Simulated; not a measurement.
# ZrB₂/MoS₂/ZrB₂, plane by plane

A film of MoS₂ between ZrB₂ on both sides, with empty space beyond the electrodes. The atoms were relaxed with PBE with D3(BJ) dispersion.

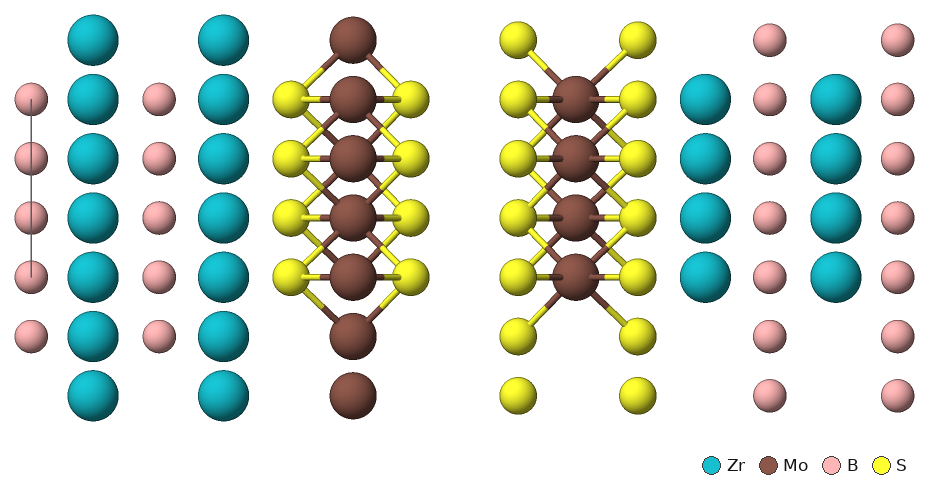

Left to right the picture shows four planes of ZrB₂, six planes that each hold Mo or S, and four planes of ZrB₂. From its first to its last plane the MoS₂ film measures 9.27 Å. On both sides the electrode's nearest plane stands 1.81 Å away. To share one net in the plane, the materials are stretched (+) or compressed (−) along the interface: ZrB₂ by −0.3 %.

| plane | atoms | distance to the next (Å) |
| --- | --- | --- |
| 1 | 2 B | 1.65 |
| 2 | 1 Zr | 1.77 |
| 3 | 2 B | 1.72 |
| 4 | 1 Zr | 1.81 |
| 5 | 1 S | 1.66 |
| 6 | 1 Mo | 1.54 |
| 7 | 1 S | 2.87 |
| 8 | 1 S | 1.54 |
| 9 | 1 Mo | 1.66 |
| 10 | 1 S | 1.81 |
| 11 | 1 Zr | 1.72 |
| 12 | 2 B | 1.77 |
| 13 | 1 Zr | 1.65 |
| 14 | 2 B |  |

Cost of the run (relaxation of atoms, PBE+D3(BJ), Zr2B4MoS2, 18 atoms, k-mesh 8×8×1, cutoff 420 eV): 96 s of wall time on 4 threads of Arm Neoverse V1, shared host.
